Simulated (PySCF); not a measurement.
**Spin–spin coupling calculation of C₅H₁₀OSi**

- system: C₅H₁₀OSi, SMILES C=COC(=C)C[SiH3]
- method: PBE0/pcSseg-0 indirect spin-spin coupling, non-relativistic, gas phase (PySCF 2.14.0)

Some settings of this run were made unusual or wrong on purpose. The geometry comes from this level: GFN2-xTB, altered. Figures and captions count atoms from 1; the log counts them from 0 in places.

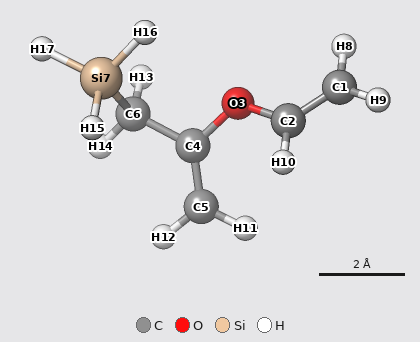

The structure (ball-and-stick view, seen at a tilt; atoms are numbered from 1 in the order of the input). Bond lengths as drawn: C–C 1.46 to 1.64 Å, C–H 1.18 to 1.20 Å, C–O 1.49 to 1.51 Å, C–Si 2.10 Å and H–Si 1.61 Å.

The input:
```
{"job": {"kind": "j", "xc": "PBE0", "basis": "pcSseg-0", "scf": {"max_cycle": 62}}, "charge": 0, "multiplicity": 1}
C     -3.099900    -1.074301    -0.759898
C     -2.068422    -0.366352    -0.016738
O     -0.692056    -0.183468    -0.567135
C      0.216280     0.876218     0.007069
C     -0.237116     2.064263     0.724931
C      1.785859     0.503689    -0.284986
Si     2.349081    -1.183079     0.836448
H     -2.897810    -1.481149    -1.851771
H     -4.162920    -1.270638    -0.285766
H     -2.250400     0.054715     1.084815
H     -1.379016     2.316060     0.902602
H      0.545951     2.843358     1.141630
H      1.908275     0.247600    -1.450518
H      2.481619     1.445574    -0.038665
H      2.142102    -0.851062     2.399890
H      1.448345    -2.445730     0.414567
H      3.902434    -1.482467     0.533479
```

The first line tells a small driver script what to run in PySCF; the rest is the geometry in Å.

Launch command:
```bash
OMP_NUM_THREADS=1 python <driver script> task.json out
```

Log:
```
final grid: 132896 points
cycle   1  E = -559.6208693526  dE = -5.048e-01  |g| = 5.224e-01  |ddm| = 3.797e+00
cycle   2  E = -559.5013418727  dE =  1.195e-01  |g| = 9.395e-01  |ddm| = 1.218e+00
cycle   3  E = -559.6850249931  dE = -1.837e-01  |g| = 5.321e-02  |ddm| = 7.571e-01
cycle   4  E = -559.6853979028  dE = -3.729e-04  |g| = 3.862e-02  |ddm| = 9.455e-02
cycle   5  E = -559.6857134802  dE = -3.156e-04  |g| = 1.751e-02  |ddm| = 4.913e-02
cycle   6  E = -559.6857953412  dE = -8.186e-05  |g| = 2.935e-03  |ddm| = 2.006e-02
cycle   7  E = -559.6857974393  dE = -2.098e-06  |g| = 1.167e-03  |ddm| = 4.263e-03
cycle   8  E = -559.6857978115  dE = -3.722e-07  |g| = 3.143e-04  |ddm| = 1.422e-03
cycle   9  E = -559.6857978330  dE = -2.146e-08  |g| = 1.438e-04  |ddm| = 4.047e-04
cycle  10  E = -559.6857978384  dE = -5.439e-09  |g| = 3.565e-05  |ddm| = 1.618e-04
cycle  11  E = -559.6857978387  dE = -3.140e-10  |g| = 1.657e-05  |ddm| = 4.865e-05
converged SCF energy = -559.6857978387

Indirect spin-spin couplings (Hz)
  i      j    bonds     total        FC       PSO       DSO        SD
  0 C    1 C    1    210.247   219.456    -9.353     0.144         -
  0 C    2 O    2    -23.418   -24.739     1.310     0.010         -
  0 C    3 C    3      6.466     6.425     0.104    -0.063         -
  0 C    4 C    4      2.147     2.223    -0.036    -0.040         -
  0 C    5 C    4      0.212     0.225     0.028    -0.041         -
  0 C    6 Si   5      0.752     0.711    -0.007     0.017     0.031
  0 C    7 H    1    203.533   202.332     0.734     0.466         -
  0 C    8 H    1    209.689   208.541     0.702     0.445         -
  0 C    9 H    2     -3.395    -2.034    -1.024    -0.337         -
  0 C   10 H    5     -1.015    -1.008     0.052    -0.059         -
  0 C   11 H    5     -1.070    -0.926     0.076    -0.219         -
  0 C   12 H    5     -0.392    -0.281    -0.001    -0.110         -
  0 C   16 H    6     -0.167    -0.058     0.025    -0.135         -
  1 C    2 O    1     67.288    63.383     4.023    -0.118         -
  1 C    3 C    2    -11.909   -11.538    -0.358    -0.012         -
  1 C    4 C    3      5.464     5.480    -0.032     0.015         -
  1 C    5 C    3      5.849     5.888     0.014    -0.052         -
  1 C    6 Si   4      0.371     0.390    -0.017     0.011    -0.013
  1 C    7 H    2    -24.185   -22.537    -1.360    -0.288         -
  1 C    8 H    2     -4.481    -2.783    -1.412    -0.287         -
  1 C    9 H    1    222.664   221.746     0.158     0.759         -
  1 C   10 H    4      0.426     0.259    -0.080     0.247         -
  1 C   11 H    4      0.181     0.325     0.083    -0.227         -
  1 C   12 H    4     -0.808    -0.656     0.059    -0.211         -
  1 C   13 H    4      1.896     2.064     0.083    -0.251         -
  2 O    3 C    1     72.143    68.429     3.848    -0.133         -
  2 O    4 C    2     -1.284    -4.092     2.796     0.012         -
  2 O    5 C    2    -22.257   -22.559     0.322    -0.020         -
  2 O    6 Si   3     -2.016    -1.901    -0.037     0.008    -0.086
  2 O    7 H    3      1.279     1.007     0.309    -0.037         -
  2 O    8 H    3     -7.221    -7.560     0.153     0.186         -
  2 O    9 H    2     -2.999    -3.363     0.286     0.078         -
  2 O   10 H    3      1.178     0.715     0.457     0.007         -
  2 O   11 H    3     -0.057    -0.717     0.475     0.186         -
  2 O   12 H    3      0.660     0.780    -0.028    -0.092         -
  2 O   13 H    3     -9.188    -9.363     0.024     0.151         -
  2 O   15 H    4     -0.328    -0.255     0.047    -0.121         -
  2 O   16 H    4      0.180     0.102    -0.017     0.096         -
  3 C    4 C    1    190.777   199.725    -9.131     0.182         -
  3 C    5 C    1    106.299   107.717    -1.630     0.213         -
  3 C    6 Si   2     31.799    31.230     0.115    -0.022     0.476
  3 C    7 H    4     -0.439    -0.313     0.065    -0.191         -
  3 C    8 H    4      1.481     1.646     0.062    -0.227         -
  3 C    9 H    3      2.406     2.490    -0.201     0.117         -
  3 C   10 H    2    -19.389   -17.792    -1.385    -0.212         -
  3 C   11 H    2     -7.164    -5.575    -1.409    -0.180         -
  3 C   12 H    2    -20.090   -20.094    -0.078     0.082         -
  3 C   13 H    2     -3.598    -3.379    -0.282     0.063         -
  3 C   14 H    3      1.010     0.921    -0.011     0.100         -
  3 C   15 H    3      0.440     0.424    -0.022     0.038         -
  3 C   16 H    3      5.891     6.071     0.036    -0.215         -
  4 C    5 C    2      1.587     1.922    -0.322    -0.014         -
  4 C    6 Si   3    -23.345   -22.918    -0.077     0.019    -0.369
  4 C    7 H    5     -0.923    -0.781     0.030    -0.172         -
  4 C    8 H    5     -1.242    -1.121     0.013    -0.134         -
  4 C    9 H    4      0.717     0.641    -0.138     0.214         -
  4 C   10 H    1    201.637   200.297     0.792     0.549         -
  4 C   11 H    1    206.058   204.785     0.744     0.528         -
  4 C   12 H    3     11.667    11.885     0.048    -0.267         -
  4 C   13 H    3      1.431     1.656    -0.285     0.061         -
  4 C   14 H    4     -0.745    -0.774    -0.002     0.032         -
  4 C   15 H    4     -0.540    -0.444     0.061    -0.157         -
  4 C   16 H    4      1.755     1.900     0.049    -0.193         -
  5 C    6 Si   1    -90.621   -89.662     1.088    -0.063    -1.983
  5 C    8 H    5      0.525     0.627     0.072    -0.174         -
  5 C    9 H    4     -0.278    -0.199     0.075    -0.154         -
  5 C   10 H    3     10.845    11.074     0.082    -0.311         -
  5 C   11 H    3      4.134     4.167    -0.085     0.051         -
  5 C   12 H    1    157.812   155.986     1.147     0.678         -
  5 C   13 H    1    158.987   157.184     1.139     0.664         -
  5 C   14 H    2      3.107     3.159     0.034    -0.086         -
  5 C   15 H    2      1.489     1.556     0.030    -0.097         -
  5 C   16 H    2      5.626     5.676     0.033    -0.083         -
  6 Si   7 H    6     -0.231    -0.258    -0.026     0.047     0.006
  6 Si   8 H    6     -0.215    -0.265    -0.037     0.082     0.005
  6 Si   9 H    5      0.217     0.194    -0.027     0.025     0.025
  6 Si  10 H    4      5.849     5.741    -0.080     0.133     0.055
  6 Si  11 H    4      5.892     5.827    -0.051     0.053     0.062
  6 Si  12 H    2     13.399    13.409    -0.031     0.057    -0.036
  6 Si  13 H    2      9.120     9.065     0.006     0.078    -0.029
  6 Si  14 H    1   -284.835  -285.182     0.111    -0.168     0.403
  6 Si  15 H    1   -304.873  -305.264     0.168    -0.175     0.398
  6 Si  16 H    1   -272.238  -272.623     0.129    -0.154     0.410
  7 H    8 H    2     -6.270    -5.026     1.256    -2.500         -
  7 H    9 H    3     11.225    12.900     0.557    -2.232         -
  7 H   13 H    6     -0.317     0.077     0.229    -0.622         -
  7 H   14 H    7     -0.317    -0.020     0.125    -0.422         -
  7 H   16 H    7     -0.288     0.016     0.083    -0.387         -
  8 H    9 H    3      5.064     5.498    -0.099    -0.336         -
  8 H   10 H    6      0.326     0.439     0.038    -0.152         -
  8 H   12 H    6     -0.304     0.099     0.224    -0.628         -
  8 H   14 H    7     -0.228    -0.021     0.108    -0.316         -
  8 H   16 H    7     -0.368     0.018     0.145    -0.530         -
  9 H   10 H    5      0.521    -0.547    -0.753     1.821         -
  9 H   11 H    5     -0.812    -0.448     0.239    -0.602         -
  9 H   12 H    5     -0.599    -0.040     0.383    -0.942         -
  9 H   13 H    5     -0.557    -0.142     0.310    -0.725         -
  9 H   14 H    6      0.185     0.012    -0.090     0.262         -
  9 H   16 H    6     -0.537    -0.018     0.152    -0.671         -
 10 H   11 H    2     -6.608    -5.568     1.183    -2.223         -
 10 H   12 H    4     -2.271    -1.552     0.441    -1.159         -
 10 H   13 H    4     -0.758    -0.060     0.367    -1.065         -
 10 H   15 H    5     -0.310     0.066     0.223    -0.598         -
 10 H   16 H    5     -0.779    -0.196     0.247    -0.830         -
 11 H   12 H    4     -2.868    -2.349     0.327    -0.845         -
 11 H   13 H    4      0.412    -0.246    -0.552     1.211         -
 11 H   14 H    5      0.295     0.157    -0.064     0.203         -
 11 H   15 H    5     -0.415     0.098     0.215    -0.728         -
 11 H   16 H    5     -0.803    -0.434     0.111    -0.480         -
 12 H   13 H    2    -13.166   -12.597     0.714    -1.283         -
 12 H   14 H    3      5.220     6.391     0.391    -1.562         -
 12 H   15 H    3      0.460     0.563     0.003    -0.105         -
 12 H   16 H    3     -0.301    -0.170     0.021    -0.152         -
 13 H   14 H    3     -0.097     0.092     0.034    -0.223         -
 13 H   15 H    3      5.409     6.591     0.373    -1.555         -
 13 H   16 H    3     -0.063     0.058     0.010    -0.131         -
 14 H   15 H    2      2.175     3.372     0.098    -1.295         -
 14 H   16 H    2      1.404     2.644     0.131    -1.371         -
 15 H   16 H    2      1.904     3.135     0.125    -1.355         -
```

What the run reported:

- outcome: converged
- total energy: −559.685798 hartree
- HOMO: −6.44 eV
- LUMO: −0.61 eV
- dipole moment: 1.15 D
- hardware: 1 CPU thread, shared host
- wall time: 13 s
- peak memory: 0.58 GiB

What went wrong:

Some settings of this run were drawn to be unusual or wrong. It converged; results that depend on the unusual settings are not reference values.

Hardware: one thread of Arm Neoverse V2. The machine was shared with other jobs.
